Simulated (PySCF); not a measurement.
# RuCl₂⁺: relaxation and vibrations of the doublet

Aim: relax RuCl₂⁺ as a doublet from a bent start, check by its vibrations whether the end is a minimum, and collect its spectrum and constants.

The runs use PySCF 2.14.0; PBE0, basis Ru def2-SVP with ECP28, Cl def2-SVP, scalar-relativistic core potentials, no spin–orbit coupling, density fitting.

## 1. Where the work starts

3 atoms, charge 1, spin multiplicity 2.

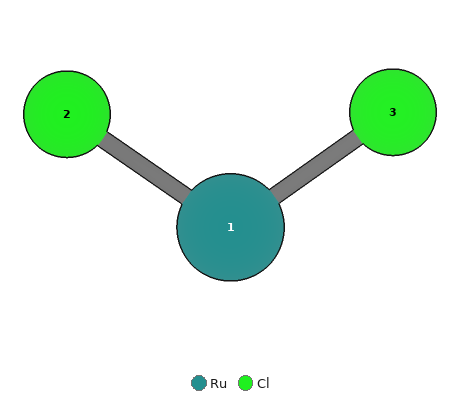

As it starts; ruthenium teal, chlorine green; atoms are numbered from 1 in the order of the file.

Coordinates in bohr (charge 1 multiplicity 2):
```
Ru    0.0000    0.0000   -0.9684
Cl    3.3981    0.0000    1.4110
Cl   -3.3981    0.0000    1.4110
```

## 2. Relaxing the doublet from the bent start

The steps below are one call of a driver around PySCF. For each, scf.py gives the equivalent set-up of the SCF; relaxations use the driver's own optimiser. Before each start the driver seeks the lowest SCF state from one or more starting densities and follows internal instabilities, so scf.py alone need not reach the same state.

The program finds C2v symmetry in the start, which this walk keeps.

File scf.py:

```python
from pyscf import gto, scf, dft
mol = gto.M(atom='''
Ru     0.000000     0.000000    -0.512439
Cl     1.798200    -0.000000     0.746661
Cl    -1.798200     0.000000     0.746661''',
    basis={'Ru': 'def2-SVP', 'Cl': 'def2-SVP'},
    ecp={'Ru': 'def2-SVP'},
    charge=1, spin=1)
mf = dft.UKS(mol, xc='PBE0')
mf.grids.atom_grid = (50, 194)
aux = {'Ru': 'def2-universal-JKFIT', 'Cl': 'def2-universal-JKFIT'}
mf = mf.density_fit(auxbasis=aux)
mf.kernel()
```

Steps of the walk:

| step | energy (Eh) | change (kJ/mol) | largest symmetric gradient (Eh/bohr) |
| --- | --- | --- | --- |
| 0 | -1014.341842 | 0.00 | 0.02281 |
| 1 | -1014.343947 | -5.53 | 0.00516 |
| 2 | -1014.344046 | -5.79 | 0.00060 |
| 3 | -1014.344047 | -5.79 | 0.00010 |

The walk took 4.1 s on 4 threads, shared host.

Geometry (Å) and forces (eV/Å) at some steps:

```
step 0
Ru   0.000   0.000  -0.512   0.000   0.000   1.173
Cl   1.798   0.000   0.747  -0.833   0.000  -0.587
Cl  -1.798   0.000   0.747   0.833   0.000  -0.587
step 1
Ru   0.000   0.000  -0.486   0.000   0.000   0.266
Cl   1.772   0.000   0.733  -0.182   0.000  -0.133
Cl  -1.772   0.000   0.733   0.182   0.000  -0.133
step 2
Ru   0.000   0.000  -0.477   0.000   0.000  -0.029
Cl   1.765   0.000   0.729   0.031   0.000   0.014
Cl  -1.765   0.000   0.729  -0.031   0.000   0.014
step 3
Ru   0.000   0.000  -0.478   0.000   0.000   0.005
Cl   1.767   0.000   0.729   0.003   0.000  -0.003
Cl  -1.767   0.000   0.729  -0.003   0.000  -0.003
```

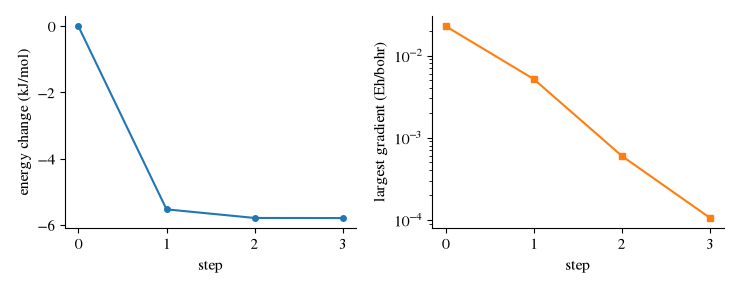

How energy and gradient fall.

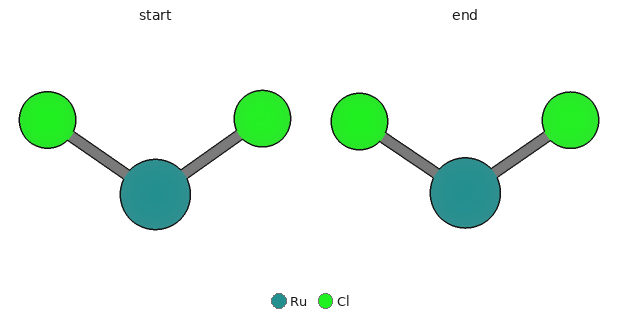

Start and end of the relaxation.

It settles in C2v symmetry, 5.8 kJ/mol below the start, after 3 steps: Ru–Cl 2.140 Å (×2); Cl–Ru–Cl 111.3°.

## 3. Vibrations and properties at this point

On the finer grid the gradient is checked again; gradients at displacements of ±0.01 bohr then give force constants and infrared intensities.

Edit scf.py of step 2 so:

```diff
@@ -3,3 +3,3 @@
-Ru     0.000000     0.000000    -0.512439
-Cl     1.798200    -0.000000     0.746661
-Cl    -1.798200     0.000000     0.746661''',
+Ru     0.000000    -0.000000    -0.491268
+Cl     1.766347    -0.000000     0.715673
+Cl    -1.766347     0.000000     0.715673''',
@@ -10 +10 @@
-mf.grids.atom_grid = (50, 194)
+mf.grids.atom_grid = (75, 302)
```

The driver hands on the density of the step before, so the log starts near convergence.

Log of the central SCF (cycles and frontier levels):

```text
init E= -1014.34413394444
[... the frontier-level lines of each cycle are left out ...]
cycle= 1 E= -1014.34413394444  delta_E= 3.41e-12  |g|= 6.26e-06  |ddm|= 1.26e-05
Extra cycle  E= -1014.34413394431  delta_E= 1.23e-10  |g|= 1.54e-05  |ddm|= 2.38e-05
converged SCF energy = -1014.34413394431  <S^2> = 1.7574046  2S+1 = 2.8336581
```

The whole step took 13 s.

Geometry: C2v; Ru–Cl 2.139 Å (×2); Cl–Ru–Cl 111.3°.

Harmonic modes (main isotopes):

| symmetry | ω (cm⁻¹) | IR (km/mol) |
| --- | --- | --- |
| a1 | 109 | 2.4 |
| a1 | 445 | 10.1 |
| b2 | 457 | 57.9 |

Every mode is real; the point is a minimum.

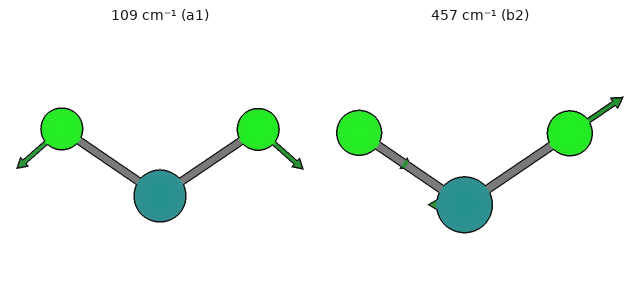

How the atoms move in 2 of the modes.

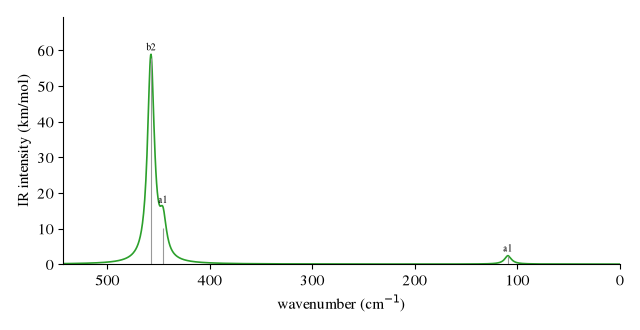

The harmonic infrared spectrum (widths in cm⁻¹). Lines are broadened to a width of 8 cm⁻¹ (Lorentzian).

Constants and moments:

* Dipole moment about the centre of mass: 2.18 D
* Highest occupied level: -14.17 eV
* Lowest empty level: -11.36 eV
* Rotational constants: 0.279, 0.07726, 0.0605 cm⁻¹
* Zero-point energy: 6.0 kJ/mol
* Principal polarisabilities: 28.9, 40.0, 79.5 bohr³
* Principal traceless quadrupole moments about the centre of mass: -5.51, 1.03, 4.48 D Å
* Entropy at 298.15 K and 1 bar (electronic part: spin only): 304.8 J/(mol K)
* Heat capacity Cp at 298.15 K: 52.7 J/(mol K)
* Enthalpy at 298.15 K above 0 K: 13.18 kJ/mol
* Rotational symmetry number: 2
* Spin squared ⟨S²⟩: 1.757

Charges (e) and bond orders:

```tsv
atom	Mulliken	Löwdin	polar tensor	spin (Mulliken)	Mayer order to Ru1
Ru1	0.75	0.06	1.44	1.12	–
Cl2,3	0.12	0.47	-0.22	-0.06	1.53
```

Mulliken populations on Ru1 (outside its core potential): s 2.34, p 6.31, d 6.58, f 0.01.

## 4. Outcome

```
                                          quantity                                value
                                           minimum      broken-symmetry (Ms = 1/2), C2v
                                          geometry  Ru–Cl 2.139 Å (×2); Cl–Ru–Cl 111.3°
                                wavenumbers (cm⁻¹)         109 (a1), 445 (a1), 457 (b2)
                    dipole moment (centre of mass)                               2.18 D
highest occupied, lowest empty level (either spin)                    -14.17, -11.36 eV
                        polar-tensor charge of Ru1                              +1.44 e
                                 zero-point energy                           6.0 kJ/mol
                               entropy at 298.15 K                      304.8 J/(mol K)
                                              ⟨S²⟩                                1.757
```

The molecule stays C2v, as typed, and the end point is a minimum. The determinant is spin-contaminated (⟨S²⟩ = 1.76 against 0.75), so it is no pure spin state. The strongest infrared band lies at 457 cm⁻¹ (b2, stretch). Other starts or spin states, not run here, may lie lower. The determinant is spin-contaminated (⟨S²⟩ = 1.76, pure value 0.75). One determinant may miss the lowest occupation of an open d or f shell.

The search up to here took 24 s.
